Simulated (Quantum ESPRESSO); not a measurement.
**Energy of BeSi along an even scaling of the cell**

System: BeSi (P4/mmm, 8 atoms in the cell).
Method: Kohn-Sham DFT of a periodic cell, BLYP with D3(BJ), JTH 2.0 PBE, no spin polarisation (Quantum ESPRESSO 7.5).

The 7 runs differ only in the geometry, by an even scaling of the cell at fixed fractional positions. The structure was built on a prototype by a generator; it need not be a known phase.

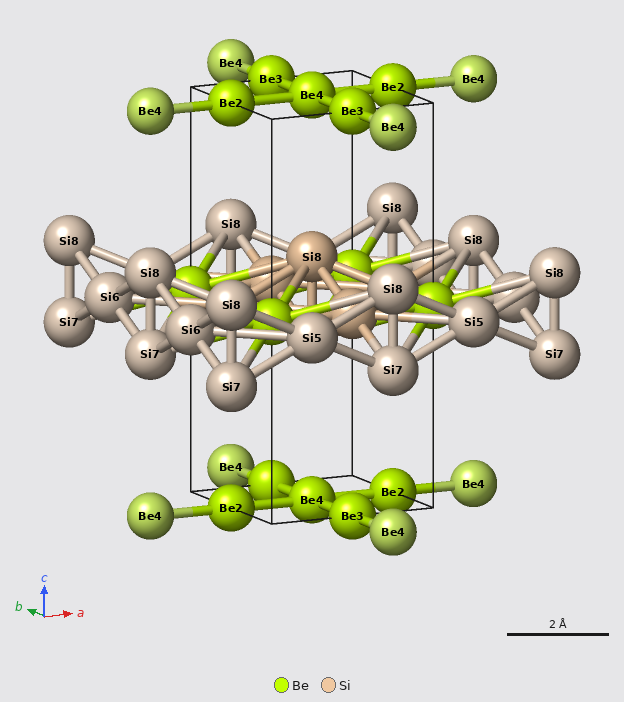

Figure 1. The structure of run 4 (ball-and-stick view of the cell of the calculation, seen slightly off an axis; neighbours outside the cell are drawn fainter; atoms are numbered from 1 in the order of the input). An atom can appear more than once, as a periodic image.

**Input of run 4**
```
&CONTROL
  calculation = 'scf'
  prefix = 'pwscf'
  outdir = './tmp'
  pseudo_dir = './pseudo'
  tprnfor = .true.
  tstress = .true.
  disk_io = 'nowf'
/
&SYSTEM
  ibrav = 0
  nat = 8
  ntyp = 2
  ecutwfc = 36
  ecutrho = 216
  nbnd = 24
  input_dft = 'blyp'
  occupations = 'tetrahedra'
  vdw_corr = 'grimme-d3'
  dftd3_version = 4
/
&ELECTRONS
  conv_thr = 1.6d-09
  electron_maxstep = 120
  mixing_beta = 0.5
  diagonalization = 'rmm-davidson'
  mixing_mode = 'TF'
/
ATOMIC_SPECIES
Be     9.0122 Be.GGA_PBE-JTH.UPF
Si    28.0850 Si.GGA_PBE-JTH.UPF
CELL_PARAMETERS angstrom
   3.5913417800    0.0000000000    0.0000000000
   0.0000000000    3.5913417800    0.0000000000
   0.0000000000    0.0000000000    8.2062842600
ATOMIC_POSITIONS crystal
Be     0.0000000000    0.0000000000    0.5000000000
Be     0.0000000000    0.5000000000    0.0000000000
Be     0.5000000000    0.0000000000    0.0000000000
Be     0.5000000000    0.5000000000    0.0000000000
Si     0.0000000000    0.5000000000    0.5000000000
Si     0.5000000000    0.0000000000    0.5000000000
Si     0.5000000000    0.5000000000    0.3994816500
Si     0.5000000000    0.5000000000    0.6005183500
K_POINTS automatic
7 7 4 0 0 0
```

Command:
```bash
OMP_NUM_THREADS=1 pw.x -in pw.in > pw.out
```

Run 2 differs from it as follows:
```diff
-   3.5913417800    0.0000000000    0.0000000000
-   0.0000000000    3.5913417800    0.0000000000
-   0.0000000000    0.0000000000    8.2062842600
+   3.5428041844    0.0000000000    0.0000000000
+   0.0000000000    3.5428041844    0.0000000000
+   0.0000000000    0.0000000000    8.0953749310
```

**Results, with one run withheld**

```csv
run,volume per atom (Å³),"free energy per atom, from the lowest run given (meV)",pressure (GPa)
1,12.436,953.58,116.30
2,12.701,?,?
3,12.966,593.57,101.87
4,13.230,430.46,95.40
5,13.495,277.71,89.33
6,13.760,134.36,83.76
7,14.024,0.00,78.54
```

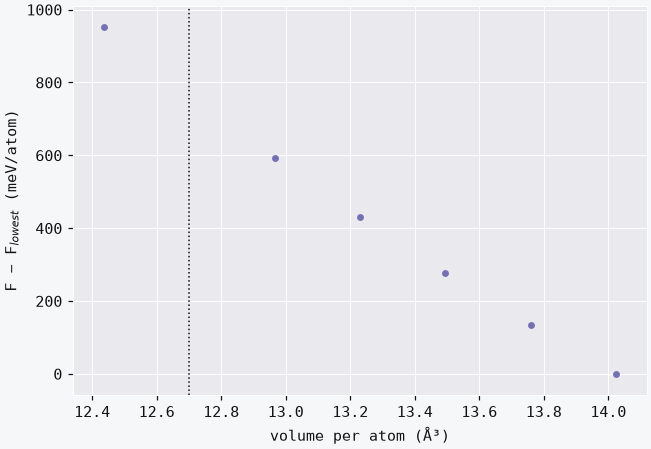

Figure 2. Free energy per atom of the runs given; the dotted line marks run 2.

What should run 2 give?

A cubic polynomial in V^(−2/3) (the Birch–Murnaghan form), fitted to the 6 runs given, misses them by at most 0.28 meV per atom. With x = V^(−2/3) − 0.17813 Å⁻², it reads F = 388.58 + 65646 x + 4.3547e+05 x² − 6.7906e+05 x³ (meV per atom). At run 2 it gives 767.59 meV per atom, and the run itself gives 767.58. The slope of the fit gives a pressure −dF/dV of 108.81 GPa there, and the run prints 108.81 GPa. The fit has no minimum inside this range.

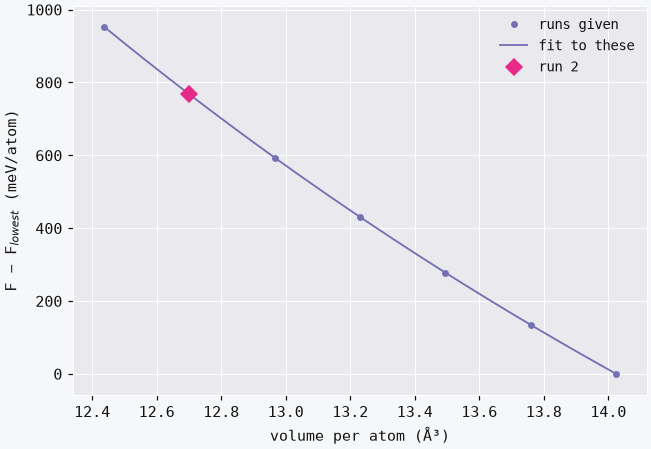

Figure 3. The fit and the withheld run.

**Output, shortened to warnings, some set-up lines, iterations and results (run 2)**
```
[...]
     RMM-DIIS diagonalization
     RMM-DIIS diagonalization
     RMM-DIIS diagonalization
     RMM-DIIS diagonalization
     RMM-DIIS diagonalization
     RMM-DIIS diagonalization
     RMM-DIIS diagonalization
     RMM-DIIS diagonalization
     RMM-DIIS diagonalization
     RMM-DIIS diagonalization
     RMM-DIIS diagonalization
     ethr =  8.57E-12,  avg # of iterations =  2.6

     negative rho (up, down):  2.725E-02 0.000E+00

     End of self-consistent calculation

          k = 0.0000 0.0000 0.0000 (  2501 PWs)   bands (ev):

   -92.9560 -92.1634 -92.1572 -90.2786 -10.7621  -2.0824  -2.0824  -1.6540
     1.4658   2.6676   3.0676   6.0928   6.3137   7.1125   7.1125   8.0661
     8.0661   8.3414   8.3414   8.8942   9.2629  10.8564  14.4041  15.0895

          k = 0.0000 0.0000 0.1094 (  2493 PWs)   bands (ev):

   -92.9560 -92.1635 -92.1570 -90.2786 -10.7621  -2.0824  -2.0824  -1.6737
     1.6549   2.5882   3.0676   5.0133   7.0880   7.0880   7.6985   8.0659
     8.0659   8.3858   8.3858   8.8938   9.2629  10.5982  14.2274  14.4875

          k = 0.0000 0.0000-0.2188 (  2486 PWs)   bands (ev):

   -92.9560 -92.1635 -92.1570 -90.2786 -10.7620  -2.0823  -2.0823  -1.6928
     1.9389   2.4180   3.0676   4.5376   7.0649   7.0649   8.0658   8.0658
     8.4291   8.4291   8.7561   8.8934   9.2629  10.0483  13.5937  14.5968

          k = 0.0000 0.1429 0.0000 (  2513 PWs)   bands (ev):

   -92.9561 -92.1631 -92.1577 -90.2791 -10.5940  -3.0746  -1.8955  -1.4406
     1.6558   2.8683   4.2286   5.8622   6.1331   6.2113   6.6655   6.6818
     7.2798   7.8612   8.5011   9.9576  11.9233  12.1879  14.1001  14.6114

          k = 0.0000 0.1429 0.1094 (  2509 PWs)   bands (ev):

   -92.9561 -92.1630 -92.1577 -90.2790 -10.5940  -3.0745  -1.8955  -1.4607
     1.8410   2.8080   4.1707   5.2561   5.8623   6.1242   6.7677   7.2554
     7.8077   7.9635   8.5449   9.9119  11.8908  11.9232  13.5836  14.4015

          k = 0.0000 0.1429-0.2188 (  2508 PWs)   bands (ev):

   -92.9561 -92.1632 -92.1575 -90.2790 -10.5939  -3.0744  -1.8955  -1.4801
     2.1042   2.6787   4.0647   4.8779   5.8623   6.0591   6.8615   7.2323
     7.8499   8.5876   8.9350   9.7295  11.4193  11.9230  13.2961  13.9255

          k = 0.0000 0.2857 0.0000 (  2505 PWs)   bands (ev):

   -92.9560 -92.1620 -92.1582 -90.2797 -10.1360  -4.7075  -1.3593  -0.8156
     2.1515   3.0864   3.6477   4.0146   5.4624   6.3059   7.2063   7.2637
     7.4193   7.7239   8.9266  10.6829  12.4829  12.4879  14.1734  14.4533

          k = 0.0000 0.2857 0.1094 (  2509 PWs)   bands (ev):

   -92.9560 -92.1621 -92.1582 -90.2797 -10.1360  -4.7074  -1.3592  -0.8369
     2.3308   3.0434   3.6478   3.9794   5.4045   5.6931   7.0625   7.3877
     7.7004   8.4339   8.9684  10.5852  11.5081  13.7292  13.8472  14.2701

          k = 0.0000 0.2857-0.2188 (  2518 PWs)   bands (ev):

   -92.9560 -92.1623 -92.1582 -90.2797 -10.1360  -4.7073  -1.3592  -0.8575
     2.5907   2.9373   3.6478   3.9484   5.0001   5.7041   7.0401   7.3884
     7.6781   9.0092   9.3495  10.3546  11.1980  12.9350  14.2184  14.4020

[...]
```

Notes: Settings chosen away from the usual ones: diagonalization set to rmm-davidson; mixing_mode set to TF; smearing set to tetrahedra (from fermi-dirac); width removed. Further notes kept with the run: potentials made for another functional. Notes on the run: BEWARE:  force calculation with tetrahedra (not recommanded); BEWARE: stress calculation with tetrahedra (not recommanded); negative rho. Points of doubt noted for this run: potentials made for another functional.

Timing: 7 timed runs behind this (BLYP+D3(BJ) single point; inputs of 8 atoms) took 37 to 54 s of wall time each (median 43 s), on one thread of Intel Xeon Platinum 8488C (Sapphire Rapids). The hosts were shared with other jobs.
